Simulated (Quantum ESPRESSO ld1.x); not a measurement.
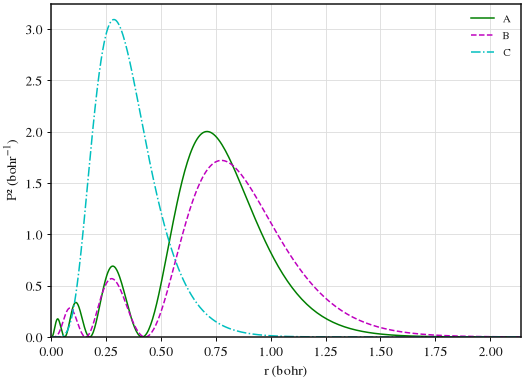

System: the U¹⁶⁺ ion, configuration [Xe] 4f14 5d6 6s2 (5d3/2: 4, 5d5/2: 2). Computed with Quantum ESPRESSO ld1.x 7.5: Dirac Kohn-Sham, BLYP, spin-unpolarised, spherical densities, point nucleus.

```
 &input
    atom='U',
    iswitch=1,
    rel=2,
    dft='BLYP',
    config='[Xe] 4f14 5d6 6s2',
    rel_dist='energy',
    verbosity='high',
    lsmall=.true.,
    prefix='ld1',
    max_out_wfc=37,
    file_charge='ld1.rho',
 /
```

The plot shows the radial probability densities P² (large components) of 5p3/2, 5d5/2 and 4f7/2.

**Which curve belongs to which orbital?**

A is 5p3/2; B is 5d5/2; C is 4f7/2. 4f7/2: outer maximum at 0.287 bohr, ⟨r⟩ = 0.354 bohr, 0 nodes, eigenvalue −670.5 eV; 5p3/2: outer maximum at 0.713 bohr, ⟨r⟩ = 0.743 bohr, 3 nodes, eigenvalue −478.3 eV; 5d5/2: outer maximum at 0.773 bohr, ⟨r⟩ = 0.823 bohr, 2 nodes, eigenvalue −373.4 eV.

The calculation behind this needed 0.73 s (wall time) on one thread (processor not recorded).
